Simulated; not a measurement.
# States layer by layer in Ru(0001)

The density of states of Ru(0001), projected onto the atoms of each layer (PBE, 18 × 18 k-points in the plane). Symbols along the top name the layers, the dashed line is the Fermi level. The brightest or darkest 1 % of values share one colour.

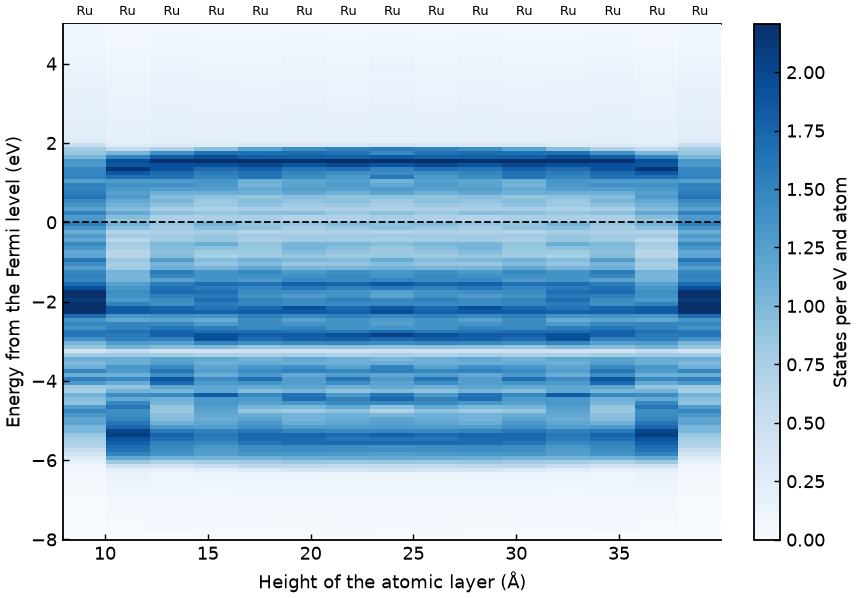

Within 1 eV of the Fermi level the lowest layer holds 1.38 states per eV and atom, the topmost 1.38 and the middle one 0.90. Of the filled states down to −8 eV, those at the surface spread less (root-mean-square width 1.61 eV) than those in the middle (1.75 eV), as atoms with fewer neighbours have narrower bands.

Values given without a source come from calculations.

Run time: 5.2 min on 4 threads of Arm Neoverse V1, shared host (SCF, bands and DOS, PBE, Ru, 15 atoms, k-mesh 18×18×1, cutoff 420 eV).
